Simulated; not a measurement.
Si$_{2}$H$_{5}$O (charge +1): molecular dynamics (part 1 of 2)

- system: Si$_{2}$H$_{5}$O, charge +1, SMILES O[SiH2][SiH2+]
- method: RKS revPBE/STO-3G

It belongs to a series of runs on one base structure; here: dynamics from the last frame of an earlier run. Figures and captions count atoms from 1; the log counts them from 0 in places.

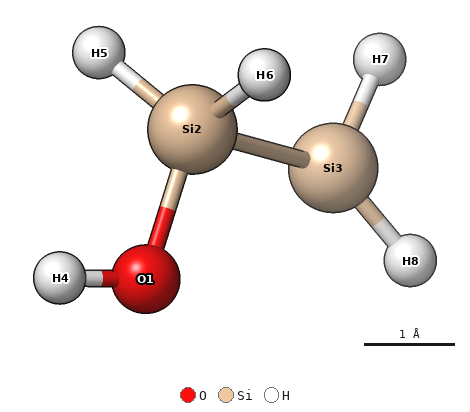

*The starting structure (ball-and-stick view, seen at a tilt; atoms are numbered from 1 in the order of the input).*

Bond lengths as drawn: H–O 1.08 Å, H–Si 1.38 to 1.53 Å, O–Si 1.77 Å and Si–Si 2.38 Å.

Input file:
```yaml
crystal:
  periodic: [false, false, false]
  atoms:
    - { symbol: O, position_ang: [-1.616143, 0.008877, -0.600036] }
    - { symbol: Si, position_ang: [0.021413, 0.684796, -0.524786] }
    - { symbol: Si, position_ang: [0.910785, -0.890373, 1.022576] }
    - { symbol: H, position_ang: [-2.077765, 0.348522, -1.511951] }
    - { symbol: H, position_ang: [0.69194, 0.669007, -1.775485] }
    - { symbol: H, position_ang: [0.221839, 1.919216, 0.150919] }
    - { symbol: H, position_ang: [2.434712, -0.909161, 1.184872] }
    - { symbol: H, position_ang: [0.398367, -1.577425, 2.104016] }
total_charge: 1
basis:
  gaussian: { orbitals: STO-3G }
hamiltonian:
  xc: revpbe
md:
  timestep: 0.25
  n_steps: 100
  ensemble: nvt_nose_hoover
  temperature: 400.0
  initial_velocities: maxwell_boltzmann
  seed: 871786
  nose_hoover: { tau: 100.0, chain_length: 5 }
```

Run as:
```bash
dft run input.yaml --threads 1 --pin off --max-ram 2048MiB --backend cpu --events-out ev --progress --plain --runs-dir out
```

The program's output:
```
Engine: dft, x86_64-unknown-linux-gnu
Functional definition: revPBE
  parameter kappa = 1.245
  parameter beta = 0.06672455060314922
  exchange = pbe_x(kappa = kappa, mu = beta*pi^2/3)
  correlation = pbe_c(beta = beta)
364 factors; integrals over basis functions are off by at most 1.6e-5 eV
mean field evaluation 1: about -17655.0970 eV, gradient 4.0e1 eV
mean field evaluation 2: about -17494.4879 eV, gradient 1.7e2 eV
mean field evaluation 4: about -17618.6957 eV, gradient 7.2e1 eV
mean field evaluation 8: about -17623.6486 eV, gradient 6.8e1 eV
mean field evaluation 16: about -17661.3007 eV, gradient 8.2e-4 eV
mean field -17661.30068053 eV, -649.0408287501 hartree, gradient 1.4e-5 eV, S^2 0.000000; 1 other end points of the search recorded, 0 dependent functions left out
the calculation of the forces begins
reference -17661.30070710 eV, -649.0408297265 hartree; 20, 20 occupied and 8, 8 virtual orbitals, 364 factors
md step     0: t =     0.00 fs  T =   400.0 K  F+E_penalty+E_count = -17661.30068053 eV  E_kin = 0.310224 eV  conserved = -17660.99045654 eV  (90 SCF iters)
these checks for a lower state are left out or cut short: starts, cluster_reference, orbital_swaps, neighbouring_geometries, increment
364 factors; integrals over basis functions are off by at most 1.5e-5 eV
mean field evaluation 32: about -17661.2775 eV, gradient 2.8e-1 eV
mean field -17661.27799118 eV, -649.0399949317 hartree, gradient 1.5e-5 eV, S^2 0.000000; 1 other end points of the search recorded, 0 dependent functions left out
the calculation of the forces begins
reference -17661.27801772 eV, -649.0399959068 hartree; 20, 20 occupied and 8, 8 virtual orbitals, 364 factors
md step     1: t =     0.25 fs  T =   370.9 K  F+E_penalty+E_count = -17661.27799118 eV  E_kin = 0.287673 eV  conserved = -17660.99031792 eV  (45 SCF iters)
[... from here on the SCF iterations and repeated set-up lines of each step are left out, up to the last step ...]
md step     2: t =     0.50 fs  T =   350.9 K  F+E_penalty+E_count = -17661.26232041 eV  E_kin = 0.272110 eV  conserved = -17660.99021049 eV  (45 SCF iters)
md step     3: t =     0.75 fs  T =   342.0 K  F+E_penalty+E_count = -17661.25539810 eV  E_kin = 0.265251 eV  conserved = -17660.99014776 eV  (45 SCF iters)
md step     4: t =     1.00 fs  T =   345.7 K  F+E_penalty+E_count = -17661.25823819 eV  E_kin = 0.268101 eV  conserved = -17660.99013956 eV  (46 SCF iters)
md step     5: t =     1.25 fs  T =   362.1 K  F+E_penalty+E_count = -17661.27099308 eV  E_kin = 0.280808 eV  conserved = -17660.99018891 eV  (45 SCF iters)
md step     6: t =     1.50 fs  T =   390.2 K  F+E_penalty+E_count = -17661.29290355 eV  E_kin = 0.302617 eV  conserved = -17660.99029250 eV  (46 SCF iters)
md step     7: t =     1.75 fs  T =   428.0 K  F+E_penalty+E_count = -17661.32235374 eV  E_kin = 0.331922 eV  conserved = -17660.99044004 eV  (47 SCF iters)
md step     8: t =     2.00 fs  T =   472.5 K  F+E_penalty+E_count = -17661.35703086 eV  E_kin = 0.366426 eV  conserved = -17660.99061565 eV  (46 SCF iters)
md step     9: t =     2.25 fs  T =   520.1 K  F+E_penalty+E_count = -17661.39416881 eV  E_kin = 0.403380 eV  conserved = -17660.99080095 eV  (46 SCF iters)
md step    10: t =     2.50 fs  T =   567.2 K  F+E_penalty+E_count = -17661.43083860 eV  E_kin = 0.439874 eV  conserved = -17660.99097638 eV  (46 SCF iters)
md step    11: t =     2.75 fs  T =   610.1 K  F+E_penalty+E_count = -17661.46425019 eV  E_kin = 0.473135 eV  conserved = -17660.99112475 eV  (58 SCF iters)
md step    12: t =     3.00 fs  T =   645.7 K  F+E_penalty+E_count = -17661.49202359 eV  E_kin = 0.500796 eV  conserved = -17660.99123214 eV  (58 SCF iters)
md step    13: t =     3.25 fs  T =   671.9 K  F+E_penalty+E_count = -17661.51240328 eV  E_kin = 0.521107 eV  conserved = -17660.99129034 eV  (61 SCF iters)
md step    14: t =     3.50 fs  T =   687.3 K  F+E_penalty+E_count = -17661.52439272 eV  E_kin = 0.533076 eV  conserved = -17660.99129659 eV  (71 SCF iters)
md step    15: t =     3.75 fs  T =   691.8 K  F+E_penalty+E_count = -17661.52780305 eV  E_kin = 0.536510 eV  conserved = -17660.99125330 eV  (27 SCF iters)
md step    16: t =     4.00 fs  T =   685.9 K  F+E_penalty+E_count = -17661.52321745 eV  E_kin = 0.531986 eV  conserved = -17660.99116816 eV  (27 SCF iters)
md step    17: t =     4.25 fs  T =   671.4 K  F+E_penalty+E_count = -17661.51187660 eV  E_kin = 0.520732 eV  conserved = -17660.99105207 eV  (27 SCF iters)
md step    18: t =     4.50 fs  T =   650.4 K  F+E_penalty+E_count = -17661.49550418 eV  E_kin = 0.504460 eV  conserved = -17660.99091974 eV  (27 SCF iters)
md step    19: t =     4.75 fs  T =   625.5 K  F+E_penalty+E_count = -17661.47608592 eV  E_kin = 0.485140 eV  conserved = -17660.99078679 eV  (27 SCF iters)
md step    20: t =     5.00 fs  T =   599.3 K  F+E_penalty+E_count = -17661.45563158 eV  E_kin = 0.464768 eV  conserved = -17660.99066746 eV  (27 SCF iters)
md step    21: t =     5.25 fs  T =   574.0 K  F+E_penalty+E_count = -17661.43595007 eV  E_kin = 0.445142 eV  conserved = -17660.99057356 eV  (21 SCF iters)
md step    22: t =     5.50 fs  T =   551.4 K  F+E_penalty+E_count = -17661.41846516 eV  E_kin = 0.427679 eV  conserved = -17660.99051246 eV  (22 SCF iters)
md step    23: t =     5.75 fs  T =   532.9 K  F+E_penalty+E_count = -17661.40409953 eV  E_kin = 0.413301 eV  conserved = -17660.99048572 eV  (22 SCF iters)
md step    24: t =     6.00 fs  T =   518.9 K  F+E_penalty+E_count = -17661.39324364 eV  E_kin = 0.402400 eV  conserved = -17660.99049053 eV  (21 SCF iters)
md step    25: t =     6.25 fs  T =   509.2 K  F+E_penalty+E_count = -17661.38580454 eV  E_kin = 0.394892 eV  conserved = -17660.99051849 eV  (21 SCF iters)
md step    26: t =     6.50 fs  T =   503.3 K  F+E_penalty+E_count = -17661.38132597 eV  E_kin = 0.390331 eV  conserved = -17660.99055904 eV  (21 SCF iters)
md step    27: t =     6.75 fs  T =   500.4 K  F+E_penalty+E_count = -17661.37914703 eV  E_kin = 0.388067 eV  conserved = -17660.99060238 eV  (21 SCF iters)
md step    28: t =     7.00 fs  T =   499.5 K  F+E_penalty+E_count = -17661.37856425 eV  E_kin = 0.387404 eV  conserved = -17660.99063885 eV  (21 SCF iters)
md step    29: t =     7.25 fs  T =   500.0 K  F+E_penalty+E_count = -17661.37897530 eV  E_kin = 0.387747 eV  conserved = -17660.99066225 eV  (21 SCF iters)
md step    30: t =     7.50 fs  T =   501.2 K  F+E_penalty+E_count = -17661.37997655 eV  E_kin = 0.388695 eV  conserved = -17660.99067007 eV  (21 SCF iters)
md step    31: t =     7.75 fs  T =   503.0 K  F+E_penalty+E_count = -17661.38140764 eV  E_kin = 0.390086 eV  conserved = -17660.99066236 eV  (21 SCF iters)
md step    32: t =     8.00 fs  T =   505.4 K  F+E_penalty+E_count = -17661.38334825 eV  E_kin = 0.391998 eV  conserved = -17660.99064231 eV  (21 SCF iters)
md step    33: t =     8.25 fs  T =   508.9 K  F+E_penalty+E_count = -17661.38607278 eV  E_kin = 0.394700 eV  conserved = -17660.99061481 eV  (21 SCF iters)
md step    34: t =     8.50 fs  T =   513.9 K  F+E_penalty+E_count = -17661.38997892 eV  E_kin = 0.398583 eV  conserved = -17660.99058503 eV  (21 SCF iters)
md step    35: t =     8.75 fs  T =   521.0 K  F+E_penalty+E_count = -17661.39550593 eV  E_kin = 0.404082 eV  conserved = -17660.99055907 eV  (21 SCF iters)
md step    36: t =     9.00 fs  T =   530.7 K  F+E_penalty+E_count = -17661.40304817 eV  E_kin = 0.411587 eV  conserved = -17660.99054007 eV  (21 SCF iters)
md step    37: t =     9.25 fs  T =   543.3 K  F+E_penalty+E_count = -17661.41288765 eV  E_kin = 0.421373 eV  conserved = -17660.99053400 eV  (21 SCF iters)
md step    38: t =     9.50 fs  T =   559.0 K  F+E_penalty+E_count = -17661.42512734 eV  E_kin = 0.433542 eV  conserved = -17660.99054168 eV  (21 SCF iters)
md step    39: t =     9.75 fs  T =   577.6 K  F+E_penalty+E_count = -17661.43965698 eV  E_kin = 0.447981 eV  conserved = -17660.99056483 eV  (21 SCF iters)
md step    40: t =    10.00 fs  T =   598.7 K  F+E_penalty+E_count = -17661.45613026 eV  E_kin = 0.464343 eV  conserved = -17660.99060358 eV  (21 SCF iters)
md step    41: t =    10.25 fs  T =   621.5 K  F+E_penalty+E_count = -17661.47396464 eV  E_kin = 0.482047 eV  conserved = -17660.99065663 eV  (21 SCF iters)
md step    42: t =    10.50 fs  T =   645.1 K  F+E_penalty+E_count = -17661.49236154 eV  E_kin = 0.500294 eV  conserved = -17660.99072193 eV  (21 SCF iters)
md step    43: t =    10.75 fs  T =   668.0 K  F+E_penalty+E_count = -17661.51034385 eV  E_kin = 0.518112 eV  conserved = -17660.99079518 eV  (20 SCF iters)
md step    44: t =    11.00 fs  T =   689.1 K  F+E_penalty+E_count = -17661.52681546 eV  E_kin = 0.534409 eV  conserved = -17660.99087175 eV  (26 SCF iters)
md step    45: t =    11.25 fs  T =   706.6 K  F+E_penalty+E_count = -17661.54063661 eV  E_kin = 0.548049 eV  conserved = -17660.99094644 eV  (26 SCF iters)
md step    46: t =    11.50 fs  T =   719.4 K  F+E_penalty+E_count = -17661.55071306 eV  E_kin = 0.557946 eV  conserved = -17660.99101172 eV  (26 SCF iters)
md step    47: t =    11.75 fs  T =   726.1 K  F+E_penalty+E_count = -17661.55610302 eV  E_kin = 0.563165 eV  conserved = -17660.99106123 eV  (26 SCF iters)
md step    48: t =    12.00 fs  T =   726.0 K  F+E_penalty+E_count = -17661.55612452 eV  E_kin = 0.563033 eV  conserved = -17660.99108759 eV  (25 SCF iters)
md step    49: t =    12.25 fs  T =   718.5 K  F+E_penalty+E_count = -17661.55046442 eV  E_kin = 0.557243 eV  conserved = -17660.99108476 eV  (26 SCF iters)
md step    50: t =    12.50 fs  T =   703.9 K  F+E_penalty+E_count = -17661.53927046 eV  E_kin = 0.545949 eV  conserved = -17660.99104837 eV  (26 SCF iters)
md step    51: t =    12.75 fs  T =   683.2 K  F+E_penalty+E_count = -17661.52321461 eV  E_kin = 0.529827 eV  conserved = -17660.99097706 eV  (26 SCF iters)
md step    52: t =    13.00 fs  T =   657.7 K  F+E_penalty+E_count = -17661.50350959 eV  E_kin = 0.510088 eV  conserved = -17660.99087329 eV  (26 SCF iters)
md step    53: t =    13.25 fs  T =   629.8 K  F+E_penalty+E_count = -17661.48186406 eV  E_kin = 0.488435 eV  conserved = -17660.99074443 eV  (26 SCF iters)
md step    54: t =    13.50 fs  T =   602.1 K  F+E_penalty+E_count = -17661.46036471 eV  E_kin = 0.466943 eV  conserved = -17660.99060261 eV  (26 SCF iters)
md step    55: t =    13.75 fs  T =   577.5 K  F+E_penalty+E_count = -17661.44128553 eV  E_kin = 0.447872 eV  conserved = -17660.99046361 eV  (26 SCF iters)
md step    56: t =    14.00 fs  T =   558.8 K  F+E_penalty+E_count = -17661.42683916 eV  E_kin = 0.433414 eV  conserved = -17660.99034597 eV  (21 SCF iters)
md step    57: t =    14.25 fs  T =   548.5 K  F+E_penalty+E_count = -17661.41889645 eV  E_kin = 0.425422 eV  conserved = -17660.99026716 eV  (21 SCF iters)
md step    58: t =    14.50 fs  T =   548.2 K  F+E_penalty+E_count = -17661.41871877 eV  E_kin = 0.425143 eV  conserved = -17660.99024017 eV  (45 SCF iters)
md step    59: t =    14.75 fs  T =   558.3 K  F+E_penalty+E_count = -17661.42675254 eV  E_kin = 0.433013 eV  conserved = -17660.99027203 eV  (21 SCF iters)
md step    60: t =    15.00 fs  T =   578.4 K  F+E_penalty+E_count = -17661.44252530 eV  E_kin = 0.448559 eV  conserved = -17660.99036082 eV  (21 SCF iters)
md step    61: t =    15.25 fs  T =   606.6 K  F+E_penalty+E_count = -17661.46467466 eV  E_kin = 0.470427 eV  conserved = -17660.99049610 eV  (21 SCF iters)
md step    62: t =    15.50 fs  T =   640.2 K  F+E_penalty+E_count = -17661.49110971 eV  E_kin = 0.496541 eV  conserved = -17660.99066012 eV  (21 SCF iters)
md step    63: t =    15.75 fs  T =   676.1 K  F+E_penalty+E_count = -17661.51928145 eV  E_kin = 0.524372 eV  conserved = -17660.99083127 eV  (26 SCF iters)
md step    64: t =    16.00 fs  T =   710.8 K  F+E_penalty+E_count = -17661.54651328 eV  E_kin = 0.551264 eV  conserved = -17660.99098772 eV  (26 SCF iters)
md step    65: t =    16.25 fs  T =   741.1 K  F+E_penalty+E_count = -17661.57033499 eV  E_kin = 0.574764 eV  conserved = -17660.99111178 eV  (26 SCF iters)
md step    66: t =    16.50 fs  T =   764.5 K  F+E_penalty+E_count = -17661.58876197 eV  E_kin = 0.592900 eV  conserved = -17660.99119149 eV  (26 SCF iters)
md step    67: t =    16.75 fs  T =   779.3 K  F+E_penalty+E_count = -17661.60048323 eV  E_kin = 0.604367 eV  conserved = -17660.99122227 eV  (26 SCF iters)
md step    68: t =    17.00 fs  T =   784.7 K  F+E_penalty+E_count = -17661.60493762 eV  E_kin = 0.608604 eV  conserved = -17660.99120658 eV  (26 SCF iters)
md step    69: t =    17.25 fs  T =   781.1 K  F+E_penalty+E_count = -17661.60228335 eV  E_kin = 0.605762 eV  conserved = -17660.99115235 eV  (26 SCF iters)
md step    70: t =    17.50 fs  T =   769.2 K  F+E_penalty+E_count = -17661.59328236 eV  E_kin = 0.596597 eV  conserved = -17660.99107083 eV  (26 SCF iters)
md step    71: t =    17.75 fs  T =   750.8 K  F+E_penalty+E_count = -17661.57913172 eV  E_kin = 0.582294 eV  conserved = -17660.99097436 eV  (26 SCF iters)
md step    72: t =    18.00 fs  T =   727.6 K  F+E_penalty+E_count = -17661.56127576 eV  E_kin = 0.564291 eV  conserved = -17660.99087409 eV  (26 SCF iters)
md step    73: t =    18.25 fs  T =   701.6 K  F+E_penalty+E_count = -17661.54123068 eV  E_kin = 0.544095 eV  conserved = -17660.99077967 eV  (26 SCF iters)
md step    74: t =    18.50 fs  T =   674.5 K  F+E_penalty+E_count = -17661.52043935 eV  E_kin = 0.523145 eV  conserved = -17660.99069722 eV  (26 SCF iters)
md step    75: t =    18.75 fs  T =   648.2 K  F+E_penalty+E_count = -17661.50017159 eV  E_kin = 0.502708 eV  conserved = -17660.99063017 eV  (26 SCF iters)
md step    76: t =    19.00 fs  T =   623.8 K  F+E_penalty+E_count = -17661.48146683 eV  E_kin = 0.483823 eV  conserved = -17660.99057885 eV  (21 SCF iters)
md step    77: t =    19.25 fs  T =   602.5 K  F+E_penalty+E_count = -17661.46511697 eV  E_kin = 0.467283 eV  conserved = -17660.99054285 eV  (21 SCF iters)
md step    78: t =    19.50 fs  T =   584.9 K  F+E_penalty+E_count = -17661.45167286 eV  E_kin = 0.453639 eV  conserved = -17660.99052037 eV  (21 SCF iters)
md step    79: t =    19.75 fs  T =   571.5 K  F+E_penalty+E_count = -17661.44146823 eV  E_kin = 0.443226 eV  conserved = -17660.99050946 eV  (21 SCF iters)
md step    80: t =    20.00 fs  T =   562.4 K  F+E_penalty+E_count = -17661.43464780 eV  E_kin = 0.436189 eV  conserved = -17660.99050821 eV  (21 SCF iters)
md step    81: t =    20.25 fs  T =   557.7 K  F+E_penalty+E_count = -17661.43119446 eV  E_kin = 0.432512 eV  conserved = -17660.99051531 eV  (21 SCF iters)
md step    82: t =    20.50 fs  T =   557.1 K  F+E_penalty+E_count = -17661.43095080 eV  E_kin = 0.432036 eV  conserved = -17660.99052918 eV  (21 SCF iters)
md step    83: t =    20.75 fs  T =   560.2 K  F+E_penalty+E_count = -17661.43363951 eV  E_kin = 0.434483 eV  conserved = -17660.99054998 eV  (21 SCF iters)
md step    84: t =    21.00 fs  T =   566.6 K  F+E_penalty+E_count = -17661.43887712 eV  E_kin = 0.439469 eV  conserved = -17660.99057581 eV  (26 SCF iters)
md step    85: t =    21.25 fs  T =   575.8 K  F+E_penalty+E_count = -17661.44619739 eV  E_kin = 0.446529 eV  conserved = -17660.99060591 eV  (26 SCF iters)
md step    86: t =    21.50 fs  T =   586.8 K  F+E_penalty+E_count = -17661.45507483 eV  E_kin = 0.455137 eV  conserved = -17660.99063732 eV  (26 SCF iters)
md step    87: t =    21.75 fs  T =   599.2 K  F+E_penalty+E_count = -17661.46496436 eV  E_kin = 0.464750 eV  conserved = -17660.99066922 eV  (26 SCF iters)
md step    88: t =    22.00 fs  T =   612.3 K  F+E_penalty+E_count = -17661.47533793 eV  E_kin = 0.474843 eV  conserved = -17660.99069628 eV  (26 SCF iters)
md step    89: t =    22.25 fs  T =   625.3 K  F+E_penalty+E_count = -17661.48573935 eV  E_kin = 0.484962 eV  conserved = -17660.99071659 eV  (26 SCF iters)
md step    90: t =    22.50 fs  T =   637.9 K  F+E_penalty+E_count = -17661.49582375 eV  E_kin = 0.494764 eV  conserved = -17660.99072818 eV  (26 SCF iters)
md step    91: t =    22.75 fs  T =   649.9 K  F+E_penalty+E_count = -17661.50538777 eV  E_kin = 0.504045 eV  conserved = -17660.99073096 eV  (26 SCF iters)
md step    92: t =    23.00 fs  T =   661.1 K  F+E_penalty+E_count = -17661.51437303 eV  E_kin = 0.512745 eV  conserved = -17660.99072677 eV  (26 SCF iters)
md step    93: t =    23.25 fs  T =   671.7 K  F+E_penalty+E_count = -17661.52283688 eV  E_kin = 0.520917 eV  conserved = -17660.99071973 eV  (26 SCF iters)
md step    94: t =    23.50 fs  T =   681.7 K  F+E_penalty+E_count = -17661.53088866 eV  E_kin = 0.528665 eV  conserved = -17660.99071572 eV  (26 SCF iters)
md step    95: t =    23.75 fs  T =   691.2 K  F+E_penalty+E_count = -17661.53860038 eV  E_kin = 0.536053 eV  conserved = -17660.99072152 eV  (47 SCF iters)
md step    96: t =    24.00 fs  T =   700.2 K  F+E_penalty+E_count = -17661.54590866 eV  E_kin = 0.543015 eV  conserved = -17660.99074163 eV  (26 SCF iters)
md step    97: t =    24.25 fs  T =   708.2 K  F+E_penalty+E_count = -17661.55253978 eV  E_kin = 0.549273 eV  conserved = -17660.99077882 eV  (26 SCF iters)
md step    98: t =    24.50 fs  T =   714.7 K  F+E_penalty+E_count = -17661.55797608 eV  E_kin = 0.554313 eV  conserved = -17660.99083066 eV  (26 SCF iters)
md step    99: t =    24.75 fs  T =   718.7 K  F+E_penalty+E_count = -17661.56148996 eV  E_kin = 0.557414 eV  conserved = -17660.99089031 eV  (26 SCF iters)
these checks for a lower state are left out or cut short: starts, cluster_reference, orbital_swaps, neighbouring_geometries, increment
364 factors; integrals over basis functions are off by at most 1.6e-5 eV
mean field -17661.56224544 eV, -649.0504410831 hartree, gradient 1.4e-5 eV, S^2 0.000000; 0 other end points of the search recorded, 0 dependent functions left out
the calculation of the forces begins
reference -17661.56227213 eV, -649.0504420638 hartree; 20, 20 occupied and 8, 8 virtual orbitals, 364 factors
364 factors; integrals over basis functions are off by at most 1.6e-5 eV
mean field evaluation 832: about -17660.5379 eV, gradient 1.3e1 eV
mean field -17661.56224544 eV, -649.0504410831 hartree, gradient 1.4e-5 eV, S^2 0.000000; 2 other end points of the search recorded, 0 dependent functions left out
the calculation of the forces begins
reference -17661.56227213 eV, -649.0504420638 hartree; 20, 20 occupied and 8, 8 virtual orbitals, 364 factors
md step   100: t =    25.00 fs  T =   719.2 K  F+E_penalty+E_count = -17661.56224544 eV  E_kin = 0.557752 eV  conserved = -17660.99094828 eV  (47 SCF iters)
```

Time and hardware: the revPBE/STO-3G dynamics run behind this (8 atoms in its input) needed 71 s (wall time) on one thread of Intel Xeon 6975P-C (Granite Rapids), with a peak memory of 0.1 GiB. The host was shared, and the program was a development build.
